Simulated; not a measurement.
# IrP₃H₉Cl (charge −1): single-point calculation

- system: IrP₃H₉Cl (IrCl(PH3)3), charge −1, multiplicity 2
- method: UKS LC-wPBE with omega 0.2 1/bohr/def2-SVP

The geometry comes from this level: PBE-D4/def2-SVP.

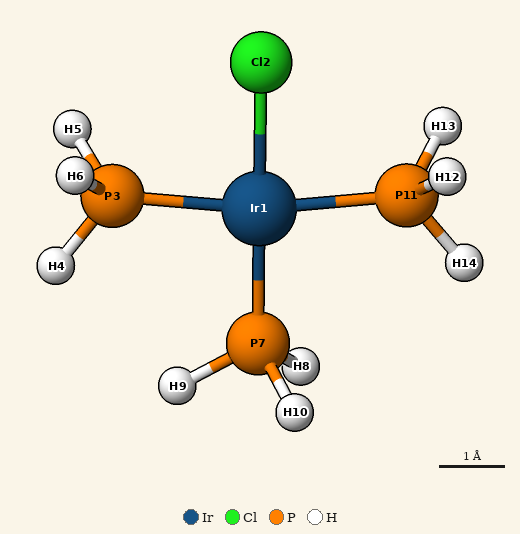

Figure 1. The structure as given in the input (ball-and-stick view, seen at a tilt; atoms are numbered from 1 in the order of the input). Sticks mark near contacts. Bond lengths as drawn: Cl–Ir 2.39 Å, H–P 1.43 to 1.44 Å and Ir–P 2.21 to 2.29 Å.

Input:
```yaml
crystal:
  periodic: [false, false, false]
  atoms:
    - {symbol: Ir, position_ang: [0.455737, 0.006234, -0.005762]}
    - {symbol: Cl, position_ang: [2.848707, 0.011892, -0.061558]}
    - {symbol: P, position_ang: [0.643091, 2.279934, -0.026986]}
    - {symbol: H, position_ang: [-0.509227, 3.138383, -0.011303]}
    - {symbol: H, position_ang: [1.331519, 2.879985, -1.129558]}
    - {symbol: H, position_ang: [1.377117, 2.900486, 1.034367]}
    - {symbol: P, position_ang: [-1.755849, -0.009099, 0.044848]}
    - {symbol: H, position_ang: [-2.514166, -0.711676, -0.961659]}
    - {symbol: H, position_ang: [-2.491576, 1.225715, -0.027546]}
    - {symbol: H, position_ang: [-2.471611, -0.556840, 1.172447]}
    - {symbol: P, position_ang: [0.682728, -2.273033, -0.006576]}
    - {symbol: H, position_ang: [1.407245, -2.858698, 1.080783]}
    - {symbol: H, position_ang: [1.425615, -2.851054, -1.084796]}
    - {symbol: H, position_ang: [-0.429341, -3.182229, -0.016701]}
basis:
  gaussian: {orbitals: def2-SVP, initial_orbitals: start.molden}
total_charge: -1
magnetization: {spin_polarized: true, initial_magnetization: 1}
hamiltonian: {xc: {name: LC-wPBE, parameters: {omega: 0.2}}}
scf: {omitted_lower_state_checks: [starts]}
output: {orbitals: {seedname: orbitals}}
```

Run as:
```bash
dft run in.yaml --threads 4 --pin off --events-out ev --progress --plain --max-ram 8704MiB
```

Log:
```
Error: YAML parse error: error: line 22 column 19: hamiltonian.xc: the parameter omega has a unit: it is given as 0.2/bohr or 0.2/angstrom
  --> <input>:22:19
   |
20 | total_charge: -1
21 | magnetization: {spin_polarized: true, initial_magnetization: 1}
22 | hamiltonian: {xc: {name: LC-wPBE, parameters: {omega: 0.2}}}
   |                   ^ hamiltonian.xc: the parameter omega has a unit: it is given as 0.2/bohr or 0.2/angstrom
23 | scf: {omitted_lower_state_checks: [starts]}
24 | output: {orbitals: {seedname: orbitals}}
   |
```

What the run reported:

```tsv
quantity	value
outcome	refused by the program
hardware	4 threads of Arm Neoverse V1, 23 GiB of memory available, shared host
```

What went wrong:

The program refused the input: “YAML parse error: error: line 22 column 19: hamiltonian.xc: the parameter omega has a unit: it is given as 0.2/bohr or 0.2/angstrom --> <input>:22:19 | 20 | total_charge: -1 21 | magnetization: {spin_polarized: true, initial_magnetization: 1} 22 | hamiltonian: {xc: {name: LC-wPBE, parameters: {omega: 0.2}}} | ^ …”

The run behind this (14 atoms in its input) lasted 0.05 s of wall time on 4 threads of Arm Neoverse V1. The machine was shared with other jobs. The program was a development build.
